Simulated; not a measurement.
# Phonon branches of WS₂

A single layer of WS₂ with a hexagonal cell, 3.1 Å from its lowest to its highest nuclei; a = 3.125 Å in the plane. The phonons were computed with LDA by linear response on a 6 × 6 × 1 mesh of wavevectors (a plane-wave cutoff of 420 eV and 12 × 12 × 1 k-points). Acoustic and optical branches have colours of their own.

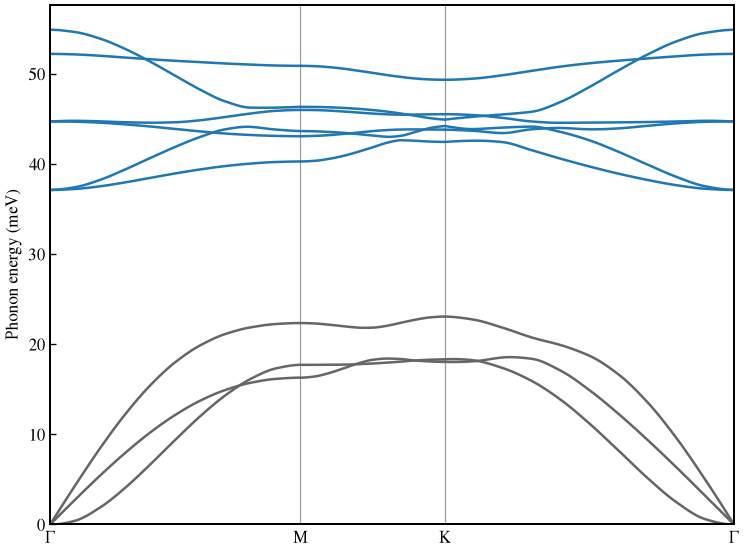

The primitive cell holds three atoms, which makes nine branches: three acoustic ones and six optical ones. On the lines shown the spectrum ends at 54.9 meV, at Γ. Between 23.1 and 37.1 meV there are no modes; this gap parts the acoustic from the optical branches on these lines.

| point | frequencies (meV) |
| --- | --- |
| Γ | 0.0 (3×), 37.1 (2×), 44.7 (2×), 52.2, 54.9 |
| M | 16.3, 17.7, 22.4, 40.3, 43.1, 43.7, 46.0, 46.3, 50.9 |
| K | 18.0, 18.3, 23.1, 42.5, 43.8, 44.2, 44.9, 45.5, 49.3 |

Run time: 6 min on 8 threads of AMD EPYC 7R43 (Zen 3), shared host (DFPT phonons, LDA, WS2, 3 atoms, k-mesh 12×12×1, cutoff 420 eV, q-mesh 6×6×1).
